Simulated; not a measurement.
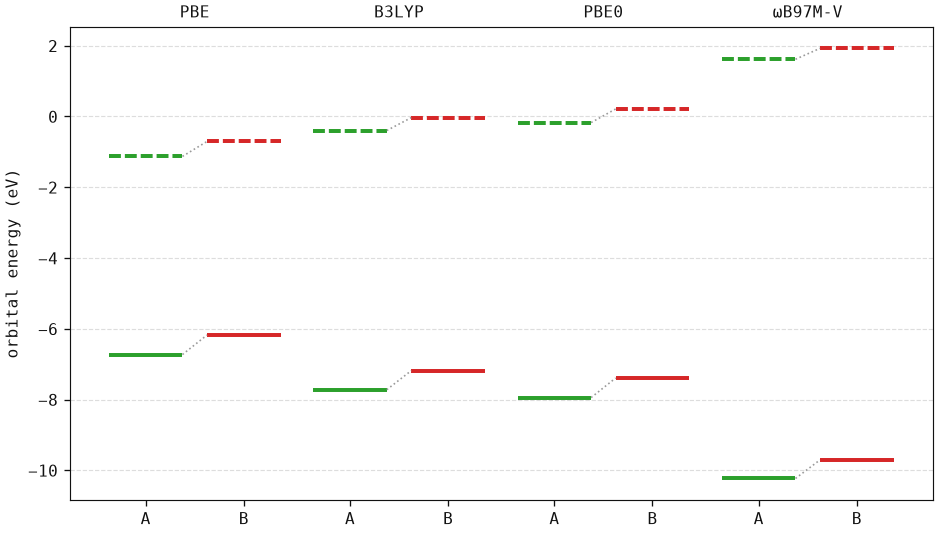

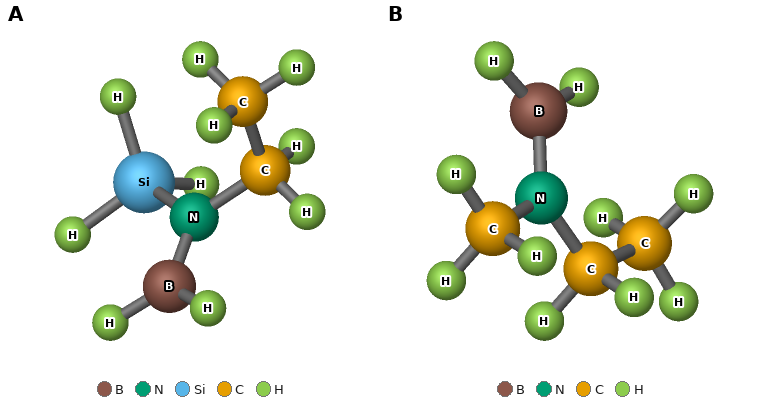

One change: A, C₂H₁₀BNSi (SMILES BN([SiH3])CC), becomes B, C₃H₁₀BN (SMILES BN(C)CC). SiH₃ on N is replaced by CH₃. HOMO (solid) and LUMO (dashed) computed in def2-TZVPP at PBE0-D4/def2-TZVP geometries, both minima by their frequencies, gas phase. Empty levels above zero depend strongly on the basis.

What does the change do to HOMO and LUMO?

Answer. PBE: the HOMO rises by 0.55 eV, the LUMO rises by 0.42 eV, and the separation goes from 5.60 to 5.47 eV. B3LYP: the HOMO rises by 0.54 eV, the LUMO rises by 0.37 eV, and the separation goes from 7.32 to 7.15 eV. PBE0: the HOMO rises by 0.55 eV, the LUMO rises by 0.38 eV, and the separation goes from 7.77 to 7.60 eV. ωB97M-V: the HOMO rises by 0.52 eV, the LUMO rises by 0.31 eV, and the separation goes from 11.85 to 11.63 eV.

Do the functionals agree on the effect?

Answer. They agree on the direction for both levels; the HOMO shift lies between 0.52 and 0.55 eV and the LUMO shift between 0.31 and 0.42 eV, while the separations themselves differ by up to 6.2 eV between functionals.

Caveats: one conformer of each flexible molecule.
